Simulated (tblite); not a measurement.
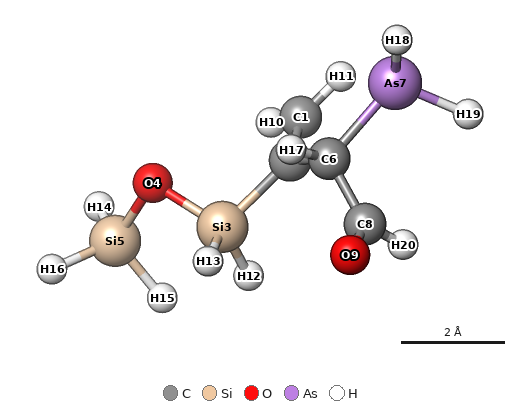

**Figure 1.** The input geometry (ball-and-stick view, seen at a tilt; atoms are numbered from 1 in the order of the input).

# Geometry relaxation of C4H11AsO2Si2 (part 1 of 3)

System: C4H11AsO2Si2.
Method: GFN2-xTB geometry optimisation, gas phase (tblite 0.8.0).

It belongs to a series of runs on one base structure; here: H on Si replaced by OSiH3.

## Input file
```
{"job": {"kind": "relax", "xc": "GFN2-xTB", "basis": "xTB"}, "charge": 0, "multiplicity": 1}
C     -0.292500     1.688500    -0.134600
C     -0.431200     0.371600    -0.314600
Si     1.095300    -0.667900    -0.058700
O      2.352400     0.155000    -0.920800
Si     3.768800    -0.122900     0.024200
C     -1.707200    -0.285400    -0.675400
As    -3.059800     1.120000    -0.843600
C     -2.120700    -1.287500     0.327900
O     -2.253700    -2.445300    -0.050000
H      0.656200     2.075400     0.136500
H     -1.169100     2.361400    -0.265500
H      1.405800    -0.636100     1.392700
H      0.859100    -2.020800    -0.522200
H      4.506000     1.134400     0.185200
H      3.431200    -0.582100     1.387200
H      4.655000    -1.094100    -0.595100
H     -1.528300    -0.792400    -1.641300
H     -3.942600     0.918400    -2.100300
H     -3.919100     1.150600     0.494600
H     -2.310600    -1.030200     1.351200
```

The first line tells a small driver script what to run in tblite; the rest is the geometry in Å.

Run on 1 CPU thread, shared host.

Launch command:
```bash
OMP_NUM_THREADS=1 python <driver script> task.json out
```

## Output
```
step      E/eV     max force
  0    -764.58124    3.409
  1    -764.95986    2.521
  2    -765.36031    1.877
  3    -765.59708    1.572
  4    -765.88014    0.915
  5    -765.97882    1.017
  6    -766.13591    0.968
  7    -766.24477    0.685
  8    -766.30504    0.652
  9    -766.37400    0.595
 10    -766.43549    0.601
 11    -766.50402    0.779
 12    -766.55347    0.697
 13    -766.59680    0.494
 14    -766.64359    0.500
 15    -766.68379    0.446
 16    -766.70823    0.405
 17    -766.72437    0.322
 18    -766.73721    0.282
 19    -766.74895    0.342
 20    -766.76040    0.290
 21    -766.77106    0.345
 22    -766.78197    0.321
 23    -766.79367    0.257
 24    -766.80328    0.216
 25    -766.81018    0.241
 26    -766.81704    0.229
 27    -766.82504    0.255
 28    -766.83305    0.217
 29    -766.83963    0.197
 30    -766.84470    0.177
 31    -766.84897    0.163
 32    -766.85306    0.155
 33    -766.85674    0.155
 34    -766.85957    0.132
 35    -766.86195    0.106
 36    -766.86441    0.148
 37    -766.86731    0.143
 38    -766.87055    0.158
 39    -766.87351    0.128
 40    -766.87582    0.113
 41    -766.87827    0.118
 42    -766.88101    0.169
 43    -766.88447    0.183
 44    -766.88798    0.145
 45    -766.89092    0.144
 46    -766.89304    0.156
 47    -766.89520    0.136
 48    -766.89719    0.106
 49    -766.89951    0.086
 50    -766.90055    0.068
 51    -766.90199    0.085
 52    -766.90317    0.081
 53    -766.90435    0.067
 54    -766.90533    0.081
 55    -766.90632    0.086
 56    -766.90734    0.072
 57    -766.90850    0.076
 58    -766.90953    0.065
 59    -766.91023    0.050
 60    -766.91073    0.055
 61    -766.91127    0.067
 62    -766.91196    0.057
 63    -766.91271    0.056
 64    -766.91335    0.052
 65    -766.91385    0.059
 66    -766.91427    0.052
 67    -766.91480    0.049
 68    -766.91546    0.049
 69    -766.91621    0.065
 70    -766.91691    0.070
 71    -766.91743    0.052
 72    -766.91780    0.035
 73    -766.91815    0.044
 74    -766.91858    0.064
 75    -766.91908    0.060
 76    -766.91955    0.050
 77    -766.91992    0.039
 78    -766.92022    0.051
 79    -766.92058    0.053
 80    -766.92106    0.053
 81    -766.92166    0.064
 82    -766.92229    0.063
 83    -766.92293    0.068
 84    -766.92365    0.064
 85    -766.92456    0.088
 86    -766.92545    0.093
 87    -766.92620    0.094
 88    -766.92681    0.073
 89    -766.92738    0.051
 90    -766.92782    0.065
 91    -766.92865    0.086
 92    -766.92932    0.107
 93    -766.92986    0.052
 94    -766.93016    0.039
 95    -766.93033    0.043
 96    -766.93055    0.050
 97    -766.93087    0.051
 98    -766.93124    0.050
 99    -766.93162    0.055
100    -766.93194    0.049
101    -766.93224    0.068
102    -766.93262    0.089
103    -766.93312    0.092
104    -766.93372    0.068
105    -766.93424    0.071
106    -766.93482    0.099
107    -766.93546    0.099
108    -766.93648    0.103
109    -766.93807    0.107
110    -766.94001    0.098
111    -766.94185    0.077
112    -766.94314    0.092
113    -766.94407    0.154
114    -766.94584    0.107
115    -766.94789    0.103
116    -766.95028    0.170
117    -766.95289    0.125
118    -766.95490    0.263
119    -766.95526    0.145
120    -766.95605    0.081
121    -766.95649    0.106
122    -766.95668    0.034
123    -766.95693    0.038
124    -766.95725    0.052
125    -766.95763    0.053
126    -766.95801    0.043
127    -766.95841    0.036
128    -766.95875    0.036
129    -766.95901    0.032
130    -766.95920    0.035
131    -766.95940    0.033
132    -766.95968    0.033
133    -766.96010    0.048
134    -766.96057    0.053
135    -766.96098    0.043
136    -766.96124    0.056
137    -766.96145    0.037
138    -766.96164    0.032
139    -766.96183    0.026
140    -766.96198    0.026
141    -766.96211    0.030
142    -766.96222    0.028
143    -766.96231    0.022
144    -766.96240    0.022
145    -766.96247    0.018
146    -766.96255    0.020
147    -766.96262    0.019
148    -766.96268    0.019
149    -766.96273    0.016
150    -766.96278    0.012
151    -766.96282    0.013
152    -766.96287    0.016
153    -766.96292    0.017
154    -766.96298    0.016
155    -766.96304    0.016
156    -766.96310    0.015
157    -766.96316    0.018
158    -766.96321    0.018
159    -766.96325    0.017
160    -766.96330    0.020
161    -766.96337    0.022
162    -766.96345    0.033
163    -766.96353    0.025
164    -766.96361    0.026
165    -766.96370    0.020
166    -766.96380    0.025
167    -766.96391    0.029
168    -766.96408    0.029
169    -766.96430    0.032
170    -766.96458    0.038
171    -766.96489    0.038
172    -766.96518    0.031
173    -766.96538    0.031
174    -766.96550    0.035
175    -766.96554    0.059
176    -766.96581    0.026
177    -766.96599    0.024
178    -766.96651    0.028
179    -766.96674    0.033
180    -766.96692    0.033
181    -766.96711    0.029
182    -766.96725    0.025
183    -766.96738    0.023
184    -766.96752    0.021
185    -766.96763    0.020
186    -766.96771    0.017
187    -766.96777    0.017
188    -766.96784    0.015
189    -766.96789    0.014
190    -766.96794    0.019
191    -766.96798    0.017
192    -766.96802    0.011
193    -766.96804    0.011
194    -766.96807    0.011
195    -766.96810    0.013
196    -766.96813    0.017
197    -766.96817    0.019
198    -766.96821    0.015
199    -766.96824    0.012
200    -766.96827    0.013
201    -766.96831    0.020
202    -766.96837    0.030
203    -766.96846    0.029
204    -766.96854    0.020
205    -766.96860    0.020
206    -766.96866    0.024
207    -766.96871    0.034
208    -766.96878    0.030
209    -766.96886    0.018
210    -766.96893    0.019
211    -766.96902    0.028
212    -766.96915    0.043
213    -766.96930    0.041
214    -766.96943    0.033
215    -766.96949    0.029
216    -766.96956    0.019
217    -766.96960    0.015
218    -766.96968    0.016
219    -766.96973    0.018
220    -766.96982    0.019
221    -766.96991    0.020
222    -766.97001    0.022
223    -766.97009    0.022
224    -766.97018    0.019
225    -766.97029    0.023
226    -766.97040    0.017
227    -766.97050    0.022
228    -766.97061    0.028
229    -766.97071    0.030
230    -766.97080    0.028
231    -766.97089    0.032
232    -766.97096    0.022
233    -766.97106    0.027
234    -766.97115    0.035
235    -766.97126    0.027
236    -766.97140    0.033
237    -766.97156    0.033
238    -766.97147    0.049
239    -766.97183    0.032
240    -766.97196    0.031
241    -766.97226    0.058
242    -766.97243    0.029
243    -766.97258    0.024
244    -766.97291    0.033
245    -766.97306    0.034
246    -766.97327    0.031
247    -766.97347    0.029
248    -766.97362    0.034
249    -766.97383    0.036
250    -766.97399    0.029
251    -766.97407    0.016
252    -766.97410    0.014
253    -766.97412    0.010
```

## Trajectory as extended XYZ (Å, eV, eV/Å), 24 of the 254 frames kept, from step=0 to step=253
```
20
Properties=species:S:1:pos:R:3:forces:R:3 step=0 energy=-764.58124
C    -0.2925    1.6885   -0.1346   -0.9060  -0.3520  -0.0820
C    -0.4312    0.3716   -0.3146    0.7040   1.3350   0.3290
Si    1.0953   -0.6679   -0.0587    0.5460   0.7420  -0.8340
O     2.3524    0.1550   -0.9208    0.2830  -1.8080   2.8760
Si    3.7688   -0.1229    0.0242   -0.1780   0.7210  -0.7490
C    -1.7072   -0.2854   -0.6754   -0.1530  -0.1470  -0.0260
As   -3.0598    1.1200   -0.8436   -0.2590   2.3710  -0.2960
C    -2.1207   -1.2875    0.3279    0.1170  -1.9130  -2.0560
O    -2.2537   -2.4453   -0.0500   -0.2230   0.5990   0.8470
H     0.6562    2.0754    0.1365    0.4390   0.4060   0.0620
H    -1.1691    2.3614   -0.2655    1.0820  -0.1550   0.3110
H     1.4058   -0.6361    1.3927   -0.4910  -0.1120  -0.3310
H     0.8591   -2.0208   -0.5222    0.2660  -0.1370  -0.1370
H     4.5060    1.1344    0.1852   -0.3310   0.0150  -0.2090
H     3.4312   -0.5821    1.3872    0.3670   0.0790  -0.3210
H     4.6550   -1.0941   -0.5951   -0.2450  -0.1240  -0.1910
H    -1.5283   -0.7924   -1.6413   -0.3810  -0.0050   0.2420
H    -3.9426    0.9184   -2.1003   -0.4870  -1.1100   0.8150
H    -3.9191    1.1506    0.4946   -0.0630  -0.9960  -0.9640
H    -2.3106   -1.0302    1.3512   -0.0870   0.5910   0.7140
20
Properties=species:S:1:pos:R:3:forces:R:3 step=11 energy=-766.50402
C    -0.2355    1.7453   -0.1027    0.0900   0.2090   0.1120
C    -0.4044    0.4531   -0.3210   -0.0820  -0.2940  -0.2700
Si    1.0332   -0.7462   -0.0226   -0.2260   0.0200   0.2060
O     2.4116   -0.0751   -0.5618   -0.1910   0.0170   0.0570
Si    3.9107   -0.1203    0.0671    0.1060  -0.1820   0.2840
C    -1.7303   -0.1454   -0.7260    0.0360  -0.2290   0.1300
As   -3.1021    1.2688   -0.9565   -0.7610   0.1660   0.0220
C    -2.1589   -1.1970    0.2472    0.2730   0.0000   0.0330
O    -2.3091   -2.3538   -0.0495   -0.1900   0.1490   0.1190
H     0.7383    2.1143    0.1386    0.3360   0.1240   0.1300
H    -1.0073    2.5080   -0.1328   -0.1120  -0.1140  -0.0920
H     1.1534   -0.7752    1.4540   -0.1220  -0.2010  -0.1960
H     0.9274   -2.0685   -0.6368   -0.0600   0.1430   0.0160
H     4.4186    1.2456    0.0263   -0.0390  -0.0170  -0.0920
H     3.7163   -0.5815    1.4578    0.2750   0.1000  -0.2090
H     4.6352   -1.1101   -0.7265    0.0340   0.0990   0.0300
H    -1.6526   -0.6322   -1.7099    0.2680  -0.0130   0.1110
H    -4.0979    0.4908   -1.7807    0.2250  -0.1580  -0.1400
H    -3.9718    0.8569    0.1962    0.1400   0.1030   0.2430
H    -2.2803   -0.8667    1.3173    0.0010   0.0800  -0.4940
20
Properties=species:S:1:pos:R:3:forces:R:3 step=22 energy=-766.78197
C    -0.1702    1.7905   -0.0831   -0.0560  -0.0310   0.0350
C    -0.3851    0.5054   -0.3341    0.0950   0.1900  -0.0500
Si    0.9401   -0.7978    0.0333    0.0210   0.0190  -0.0170
O     2.3897   -0.1501   -0.2830    0.0090  -0.0190  -0.0070
Si    3.9708   -0.1321    0.1000   -0.0870   0.0810  -0.0830
C    -1.6928   -0.0679   -0.7945    0.0410   0.1090   0.0120
As   -3.2776    1.1743   -0.9849   -0.0260  -0.0840  -0.0550
C    -2.1744   -1.0675    0.1825    0.2380  -0.2100  -0.0470
O    -2.4522   -2.2115   -0.0611   -0.2040   0.0020   0.0420
H     0.8078    2.1433    0.2120   -0.1120  -0.0560   0.0110
H    -0.9490    2.5462   -0.1519   -0.0340  -0.0370  -0.1220
H     0.8798   -1.0413    1.4724   -0.0380  -0.1030   0.1280
H     0.8374   -2.0357   -0.7300   -0.0450   0.0490  -0.0770
H     4.3388    1.2620   -0.1193    0.0320   0.0090   0.0000
H     4.0901   -0.5475    1.4893    0.0560  -0.0080   0.1220
H     4.6641   -1.0661   -0.7796   -0.0220  -0.0140  -0.0480
H    -1.5457   -0.5354   -1.7788   -0.0280  -0.0250   0.1200
H    -4.0747    0.1296   -1.7341    0.0680   0.1380   0.1500
H    -3.9675    0.7753    0.3075    0.1490   0.0180  -0.1480
H    -2.2344   -0.6629    1.2151   -0.0570  -0.0280   0.0350
20
Properties=species:S:1:pos:R:3:forces:R:3 step=33 energy=-766.85674
C    -0.1976    1.8137   -0.0989   -0.0260  -0.0140   0.0710
C    -0.3675    0.5156   -0.3002    0.0010   0.0410  -0.0220
Si    0.9187   -0.8106    0.0862   -0.0190  -0.0050  -0.0490
O     2.3834   -0.1772   -0.1613    0.0230   0.0070   0.1020
Si    3.9839   -0.1125    0.1101    0.0580   0.0220  -0.0690
C    -1.6414   -0.0974   -0.7938   -0.0250   0.1010   0.0000
As   -3.2118    1.1551   -1.0189    0.0710  -0.0640  -0.1220
C    -2.1828   -1.0727    0.1790   -0.0030  -0.0440  -0.0220
O    -2.6374   -2.1544   -0.0849   -0.0650  -0.0230  -0.0020
H     0.7326    2.2066    0.2818   -0.0300  -0.0330  -0.0780
H    -0.9845    2.5386   -0.2961   -0.0010  -0.0070  -0.0020
H     0.7674   -1.2245    1.4812    0.0580  -0.0140   0.0420
H     0.7515   -1.9327   -0.8316    0.0830  -0.0470  -0.0310
H     4.3392    1.2792   -0.1548   -0.0350  -0.0050   0.0030
H     4.2401   -0.4947    1.4958   -0.0140  -0.0080   0.0200
H     4.6135   -1.0412   -0.8258   -0.0180  -0.0020   0.0130
H    -1.4764   -0.5888   -1.7615   -0.0170   0.0280   0.0710
H    -4.0426    0.0876   -1.6634   -0.0290   0.0270   0.0210
H    -3.8142    0.8130    0.3099   -0.0400   0.0610   0.0650
H    -2.1790   -0.6923    1.2247    0.0270  -0.0220  -0.0120
20
Properties=species:S:1:pos:R:3:forces:R:3 step=44 energy=-766.88798
C    -0.2199    1.8043   -0.1126   -0.0370  -0.0590   0.0820
C    -0.3735    0.4986   -0.2738   -0.0110  -0.1100  -0.0940
Si    0.9234   -0.8285    0.1069    0.0560   0.0260   0.0230
O     2.3881   -0.1590    0.0190    0.0130   0.0700  -0.0500
Si    4.0053   -0.0948    0.1219    0.0250   0.0000   0.0680
C    -1.6396   -0.1215   -0.7827   -0.0370  -0.0640   0.0540
As   -3.1845    1.1445   -1.0934    0.0560   0.0290  -0.0890
C    -2.2202   -1.0963    0.1719   -0.0720   0.0650   0.0090
O    -2.8148   -2.1015   -0.1220    0.0440   0.0260  -0.0060
H     0.7046    2.2218    0.2473    0.0350   0.0000  -0.0050
H    -1.0260    2.5063   -0.3211    0.0520  -0.0040  -0.0090
H     0.7758   -1.3414    1.4714   -0.0710  -0.0060  -0.0280
H     0.8657   -1.8898   -0.8993   -0.0050   0.0060   0.0150
H     4.3033    1.3005   -0.1896    0.0250  -0.0180   0.0070
H     4.3479   -0.4681    1.4967    0.0310   0.0230  -0.0770
H     4.5691   -1.0315   -0.8512   -0.0370   0.0350   0.0430
H    -1.4536   -0.6107   -1.7483   -0.0460   0.0030   0.0680
H    -4.0890    0.0613   -1.5912    0.0040  -0.0130   0.0520
H    -3.7472    1.0021    0.2889   -0.0250   0.0020   0.0570
H    -2.1199   -0.7856    1.2387    0.0010  -0.0110  -0.1210
```

The GFN2-xTB geometry optimisation behind this (20 atoms in its input) took 2.6 s of wall time on one thread of Arm Neoverse V1, with a peak memory of 0.18 GiB. The machine was shared with other jobs.
